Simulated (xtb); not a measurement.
## Frequency calculation, with input and output: CH9PSi3 (part 1 of 2)

CH9PSi3, SMILES [SiH3][Si@@H]1C[SiH2][P@H]1, computed with GFN2-xTB (xtb 6.7.1 later snapshot).

The geometry was optimised with GFN2-xTB.

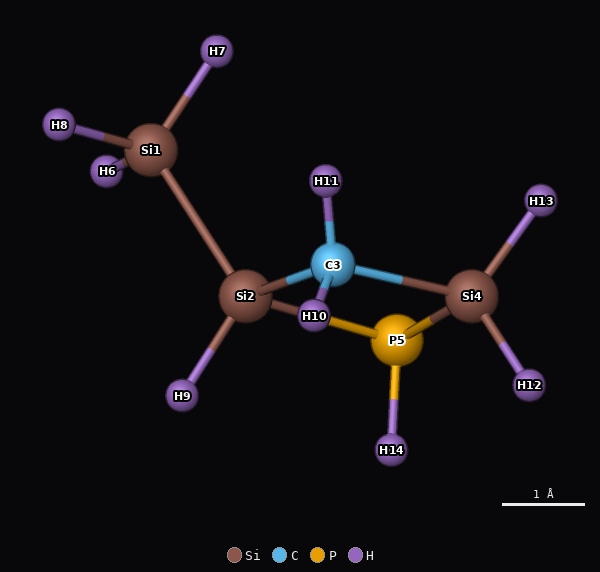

The input geometry (ball-and-stick view, seen at a tilt; atoms are numbered from 1 in the order of the input). Bond lengths as drawn: C–H 1.09 Å, C–Si 1.92 to 1.93 Å, H–P 1.38 Å, H–Si 1.46 to 1.48 Å, P–Si 2.26 to 2.29 Å and Si–Si 2.32 Å.

## The input (start.xyz)
```
14

Si    -1.41767000     2.09809700    -0.33879700
Si    -0.40015300     0.30999800     0.72550600
C      1.39537400    -0.09433200     0.13054800
Si     1.03474500    -1.84290000    -0.57153300
P     -1.14640700    -1.72136000    -0.01042500
H     -2.85560000     2.17896300    -0.08346400
H     -1.23218500     2.08333800    -1.79222200
H     -0.82899100     3.34861000     0.14686700
H     -0.40364100     0.32951600     2.20138200
H      2.12843100    -0.10050300     0.93532600
H      1.76979100     0.59902200    -0.62122200
H      1.77696400    -2.90879200     0.09996400
H      1.17918100    -1.92165200    -2.02403000
H     -0.99983100    -2.35799600     1.20208900
```

## File xcontrol
```
$hess
   step=0.005
$end
```

Launched with:
```bash
xtb start.xyz --chrg 0 --gfn 2 --input xcontrol --hess -P 1 > out.txt 2> xtb.err
```

## Output
```
* xtb version 6.7.1
   ID    Z sym.   atoms
    1   14 Si     1, 2, 4
    2    6 C      3
    3   15 P      5
    4    1 H      6-14

           -------------------------------------------------
          |                Calculation Setup                |
           -------------------------------------------------

          program call               : xtb start.xyz --chrg 0 --gfn 2 --input xcontrol --hess -P 1
          coordinate file            : start.xyz
          omp threads                :                     1

molecular fragmentation (1/2 indicates fragments):
11111111211121
# atoms in fragment 1/2:    12     2
 fragment masses (1/2) :      134.30        2.02
CMA distance (Bohr)    :   1.664
constraining FC (au)   :  0.0500

           -------------------------------------------------
          |                 G F N 2 - x T B                 |
           -------------------------------------------------

      * Hamiltonian:
        H0-scaling (s, p, d)           1.850000    2.230000    2.230000
        zeta-weighting                 0.500000
      * Dispersion:
        s8                             2.700000
        a1                             0.520000
        a2                             5.000000
        s9                             5.000000
      * Repulsion:
        kExp                           1.500000    1.000000
        rExp                           1.000000
      * Coulomb:
        alpha                          2.000000
        third order                    shell-resolved
        anisotropic                    true
        a3                             3.000000
        a5                             4.000000
        cn-shift                       1.200000
        cn-exp                         4.000000
        max-rad                        5.000000

          ...................................................
          :                      SETUP                      :
          :.................................................:
          :  # basis functions                  53          :
          :  # atomic orbitals                  49          :
          :  # shells                           23          :
          :  # electrons                        30          :
          :  max. iterations                   250          :
          :  Hamiltonian                  GFN2-xTB          :
          :  restarted?                      false          :
          :  GBSA solvation                  false          :
          :  PC potential                    false          :
          :  electronic temp.          300.0000000     K    :
          :  accuracy                    1.0000000          :
          :  -> integral cutoff          0.2500000E+02      :
          :  -> integral neglect         0.1000000E-07      :
          :  -> SCF convergence          0.1000000E-05 Eh   :
          :  -> wf. convergence          0.1000000E-03 e    :
          :  Broyden damping             0.4000000          :
          :  net charge                          0          :
          :  unpaired electrons                  0          :
          ...................................................

 iter      E             dE          RMSdq      gap      omega  full diag
   1    -14.2985085 -0.142985E+02  0.761E+00    3.76       0.0  T
   2    -14.5209761 -0.222468E+00  0.302E+00    3.32       1.0  T
   3    -14.5306615 -0.968541E-02  0.240E+00    3.51       1.0  T
   4    -14.5371872 -0.652569E-02  0.122E+00    3.42       1.0  T
   5    -14.5377395 -0.552264E-03  0.598E-01    3.45       1.0  T
   6    -14.5377834 -0.438790E-04  0.381E-01    3.44       1.0  T
   7    -14.5380080 -0.224648E-03  0.168E-01    3.44       1.0  T
   8    -14.5380171 -0.903775E-05  0.995E-02    3.42       1.0  T
   9    -14.5380287 -0.116483E-04  0.457E-02    3.43       1.0  T
  10    -14.5380297 -0.100144E-05  0.249E-02    3.43       1.1  T
  11    -14.5380299 -0.197980E-06  0.112E-02    3.42       2.4  T
  12    -14.5380301 -0.180876E-06  0.634E-03    3.43       4.2  T
  13    -14.5380302 -0.126098E-06  0.284E-03    3.43       9.4  T
  14    -14.5380302 -0.162805E-07  0.117E-03    3.43      22.8  T
  15    -14.5380302 -0.402387E-09  0.362E-04    3.43      73.9  T
  16    -14.5380302 -0.214477E-10  0.187E-04    3.43     142.8  T

   *** convergence criteria satisfied after 16 iterations ***

         #    Occupation            Energy/Eh            Energy/eV
      -------------------------------------------------------------
         1        2.0000           -0.7806912             -21.2437
       ...           ...                  ...                  ...
         9        2.0000           -0.4360553             -11.8657
        10        2.0000           -0.4352633             -11.8441
        11        2.0000           -0.4283027             -11.6547
        12        2.0000           -0.4088771             -11.1261
        13        2.0000           -0.3918486             -10.6627
        14        2.0000           -0.3670343              -9.9875
        15        2.0000           -0.3556997              -9.6791 (HOMO)
        16                         -0.2298239              -6.2538 (LUMO)
        17                         -0.2162447              -5.8843
        18                         -0.2042700              -5.5585
        19                         -0.1976640              -5.3787
        20                         -0.1885052              -5.1295
       ...                                ...                  ...
        49                          1.0718970              29.1678
      -------------------------------------------------------------
                  HL-Gap            0.1258758 Eh            3.4253 eV
             Fermi-level           -0.2927618 Eh           -7.9665 eV

 SCC (total)                   0 d,  0 h,  0 min,  0.013 sec
 SCC setup                      ...        0 min,  0.000 sec (  0.597%)
 Dispersion                     ...        0 min,  0.000 sec (  0.422%)
 classical contributions        ...        0 min,  0.000 sec (  0.084%)
 integral evaluation            ...        0 min,  0.002 sec ( 12.322%)
 iterations                     ...        0 min,  0.008 sec ( 62.145%)
 molecular gradient             ...        0 min,  0.003 sec ( 23.689%)
 printout                       ...        0 min,  0.000 sec (  0.644%)

         :::::::::::::::::::::::::::::::::::::::::::::::::::::
         ::                     SUMMARY                     ::
         :::::::::::::::::::::::::::::::::::::::::::::::::::::
         :: total energy             -14.400361200371 Eh    ::
         :: gradient norm              0.000091293468 Eh/a0 ::
         :: HOMO-LUMO gap              3.425255086914 eV    ::
         ::.................................................::
         :: SCC energy               -14.537996103067 Eh    ::
         :: -> isotropic ES            0.041628854291 Eh    ::
         :: -> anisotropic ES         -0.001926373251 Eh    ::
         :: -> anisotropic XC          0.005287316307 Eh    ::
         :: -> dispersion             -0.012195922989 Eh    ::
         :: repulsion energy           0.137634902696 Eh    ::
         :: add. restraining           0.000000000000 Eh    ::
         :: total charge              -0.000000000000 e     ::
         :::::::::::::::::::::::::::::::::::::::::::::::::::::

           -------------------------------------------------
          |                Numerical Hessian                |
           -------------------------------------------------
step length          :   0.00500
SCC accuracy         :   0.30000
Hessian scale factor :   1.00000
frozen atoms in %    :   0.00000    0
RMS gradient         :   0.00009
estimated CPU  time      0.01 min

writing file <hessian>, containing the non-mass-weighted Hessian matrix in atomic units (Eₕ/Bohr²).

 projected vibrational frequencies (cm⁻¹)
eigval :       -0.00    -0.00     0.00     0.00     0.00     0.00
eigval :       -0.96    33.38    94.57   133.96   281.83   379.60
eigval :      415.71   433.80   442.29   458.02   485.27   494.89
eigval :      542.73   579.95   606.44   632.55   671.57   683.77
eigval :      703.41   725.52   756.90   778.64   804.80   807.63
eigval :      943.34  1083.29  1452.22  2111.43  2238.00  2241.62
eigval :     2250.05  2258.23  2260.89  2347.71  2983.64  2992.51
           -------------------------------------------------
          |                Property Printout                |
           -------------------------------------------------

    * Orbital Energies and Occupations

         #    Occupation            Energy/Eh            Energy/eV
      -------------------------------------------------------------
         1        2.0000           -0.7806906             -21.2437
       ...           ...                  ...                  ...
         3        2.0000           -0.6540567             -17.7978
         4        2.0000           -0.6085152             -16.5585
         5        2.0000           -0.5468942             -14.8817
         6        2.0000           -0.4785955             -13.0232
         7        2.0000           -0.4504605             -12.2577
         8        2.0000           -0.4406142             -11.9897
         9        2.0000           -0.4360547             -11.8657
        10        2.0000           -0.4352628             -11.8441
        11        2.0000           -0.4283025             -11.6547
        12        2.0000           -0.4088768             -11.1261
        13        2.0000           -0.3918483             -10.6627
        14        2.0000           -0.3670339              -9.9875
        15        2.0000           -0.3556996              -9.6791 (HOMO)
        16                         -0.2298234              -6.2538 (LUMO)
        17                         -0.2162442              -5.8843
        18                         -0.2042693              -5.5585
        19                         -0.1976633              -5.3787
        20                         -0.1885046              -5.1295
        21                         -0.1792331              -4.8772
        22                         -0.1710212              -4.6537
        23                         -0.1605310              -4.3683
        24                         -0.1505896              -4.0978
        25                         -0.1295473              -3.5252
        26                         -0.1106210              -3.0102
       ...                                ...                  ...
        49                          1.0718973              29.1678
      -------------------------------------------------------------
                  HL-Gap            0.1258762 Eh            3.4253 eV
             Fermi-level           -0.2927615 Eh           -7.9664 eV
```

The xtb run behind this (14 atoms in its input) took 0.78 s (wall time) on one thread of Arm Neoverse V1. The host was shared with other jobs, which can slow a run.
